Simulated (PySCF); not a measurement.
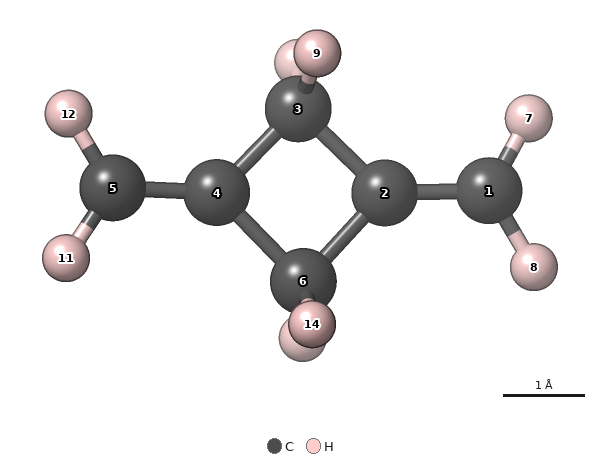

Fig. 1: The input geometry (ball-and-stick view, seen on its broad side; atoms are numbered from 1 in the order of the input).

## Run report: C6H8, NMR shielding calculation

- system: C6H8, SMILES C=C1CC(=C)C1
- method: GIAO PBE0/pcSseg-1 NMR shielding, non-relativistic, gas phase (PySCF 2.14.0)

The geometry comes from this level: GFN2-xTB, MD frame at 3600 fs, 200 K. Figures and captions count atoms from 1; the log counts them from 0 in places.

Input
```
{"job": {"kind": "nmr", "xc": "PBE0", "basis": "pcSseg-1", "pop": false}, "charge": 0, "multiplicity": 1}
C     -0.952021    -0.902971    -0.037563
C      0.120156    -1.547789     0.338415
C      1.015430    -1.484064     1.548800
C      1.854943    -2.551800     0.979447
C      2.984877    -3.088344     1.373586
C      0.980006    -2.626629    -0.301683
H     -1.449423    -0.248325     0.647873
H     -1.490738    -1.232231    -0.948331
H      1.377876    -0.461755     1.585903
H      0.463702    -1.685470     2.502882
H      3.501362    -3.819893     0.781230
H      3.457370    -2.825592     2.307615
H      0.432699    -3.540704    -0.424148
H      1.425317    -2.367146    -1.239978
```

The first line tells a small driver script what to run in PySCF; the rest is the geometry in Å.

Machine: 1 CPU thread, shared host.

Run as:
```bash
OMP_NUM_THREADS=1 python <driver script> task.json out
```

The program's output
```
coarse grid: 11480 points
cycle   1  E = -232.9670473655  dE =  8.731e-01  |g| = 3.912e-01  |ddm| = 3.514e+00
cycle   2  E = -232.9722628991  dE = -5.216e-03  |g| = 3.769e-01  |ddm| = 7.367e-01
cycle   3  E = -233.0100791277  dE = -3.782e-02  |g| = 4.371e-02  |ddm| = 3.565e-01
cycle   4  E = -233.0102208643  dE = -1.417e-04  |g| = 3.827e-02  |ddm| = 6.886e-02
cycle   5  E = -233.0105900231  dE = -3.692e-04  |g| = 4.574e-03  |ddm| = 3.381e-02
cycle   6  E = -233.0105943116  dE = -4.289e-06  |g| = 1.509e-03  |ddm| = 5.493e-03
final grid: 110224 points
cycle   7  E = -233.0486599128  dE = -2.858e-05  |g| = 7.178e-03  |ddm| = 3.126e-02
cycle   8  E = -233.0486543563  dE =  5.557e-06  |g| = 8.612e-03  |ddm| = 1.561e-02
cycle   9  E = -233.0486732826  dE = -1.893e-05  |g| = 2.023e-03  |ddm| = 9.134e-03
cycle  10  E = -233.0486742883  dE = -1.006e-06  |g| = 1.280e-04  |ddm| = 1.620e-03
cycle  11  E = -233.0486742915  dE = -3.217e-09  |g| = 7.074e-05  |ddm| = 1.577e-04
cycle  12  E = -233.0486742927  dE = -1.205e-09  |g| = 1.288e-05  |ddm| = 6.251e-05
cycle  13  E = -233.0486742927  dE = -3.212e-11  |g| = 5.452e-06  |ddm| = 1.453e-05
```

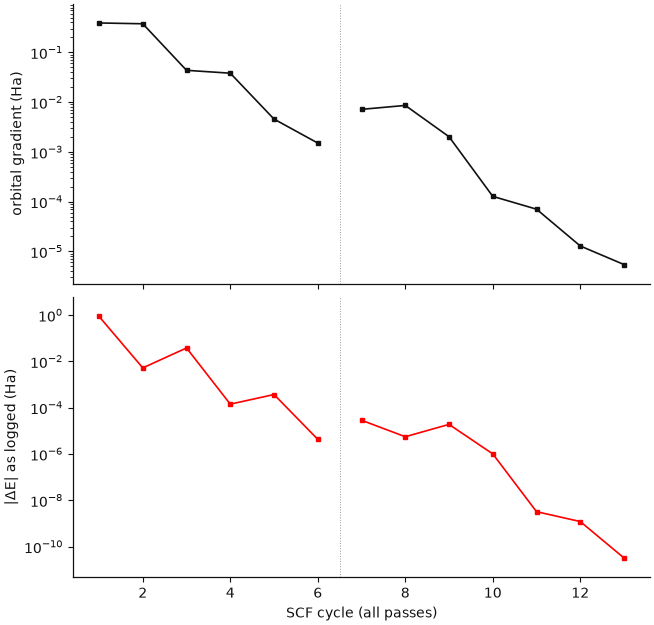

Fig. 2: Convergence of the self-consistent field: orbital gradient and size of the energy change against the SCF cycle. The dotted line marks the change from a coarse to the final integration grid. The first 6 cycles use a coarse grid, the final grid takes over at cycle 7, and the field converges after 13 cycles in all.

```
converged SCF energy = -233.0486742927

GIAO shielding tensors (ppm)
atom      isotropic    diamagn.    paramagn.     s11        s22        s33       span
  0 C       76.027     254.373    -178.346    -34.731    102.810    160.003    194.734
  1 C       30.348     257.899    -227.550    -82.819     15.192    158.673    241.491
  2 C      145.850     250.601    -104.751    131.636    146.727    159.188     27.552
  3 C       38.209     268.794    -230.585    -73.979     33.514    155.093    229.072
  4 C       69.483     249.240    -179.756    -43.005     88.737    162.719    205.724
  5 C      143.340     250.726    -107.386    126.299    143.464    160.257     33.958
  6 H       26.461      32.785      -6.324     23.281     25.747     30.354      7.073
  7 H       25.967      30.282      -4.314     22.987     24.942     29.972      6.985
  8 H       28.076      32.306      -4.231     24.518     27.840     31.869      7.351
  9 H       27.742      29.949      -2.207     24.351     27.008     31.868      7.518
 10 H       26.390      26.979      -0.589     23.156     25.656     30.357      7.201
 11 H       26.148      28.685      -2.537     22.966     25.595     29.883      6.917
 12 H       28.642      29.648      -1.006     25.527     27.924     32.476      6.949
 13 H       28.682      31.360      -2.679     25.536     27.894     32.615      7.079
```

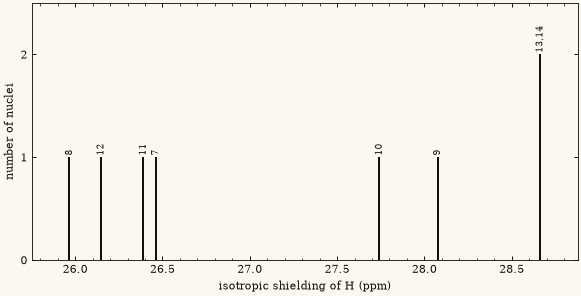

Fig. 3: Isotropic shieldings of the hydrogen nuclei in this fixed geometry, labelled by atom number; shielding grows to the right, so chemical shift grows to the left. The least shielded is H8 (26.0 ppm), the most shielded H14 (28.7 ppm).

Summary

| quantity | value |
| --- | --- |
| outcome | converged |
| total energy | −233.048674 hartree |
| HOMO | −6.92 eV |
| LUMO | −0.25 eV |
| dipole moment | 0.15 D |
| isotropic shielding, C | 30.3 to 145.9 ppm |
| isotropic shielding, H | 26.0 to 28.7 ppm |
| wall time | 12 s |
| peak memory | 0.72 GiB |

Hardware used: one thread of AMD EPYC 7B13. The machine was shared with other jobs.
